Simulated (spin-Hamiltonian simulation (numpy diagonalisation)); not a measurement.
# Energy levels of Gd³⁺ in a magnetic field

Levels of a spin Hamiltonian for Gd³⁺ with the field along x. Spin S = 7/2; g = 1.9924; D = 333 MHz; E = 33.3 MHz.

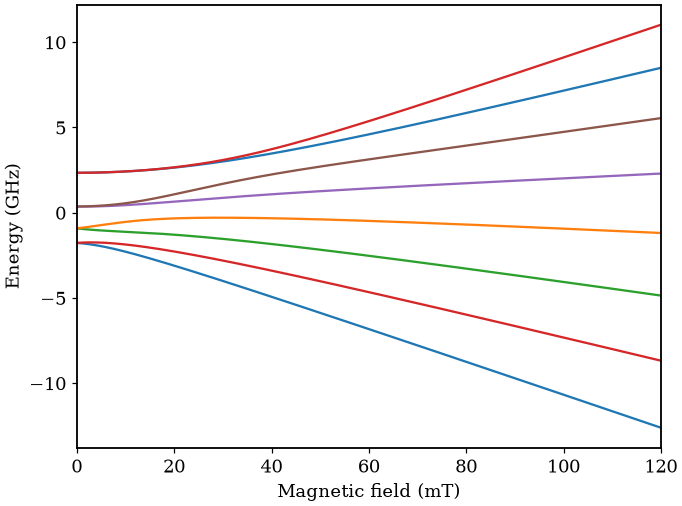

The diagram has 8 levels: 2S + 1 = 8 for the electron spin; the nucleus is left out. At zero field they fall into four groups between 0 and 4110 MHz above the lowest. The splitting is the zero-field splitting of the electron spin. No allowed transition of 9.8 GHz occurs in this range of field. Levels 2 and 3, counted from below, come closest at 6.0 mT, where 710 MHz still part them. Levels 4 and 5, counted from below, come closest at 14.7 mT, where 945 MHz still part them.

Unless a measurement is named, the values are calculated.
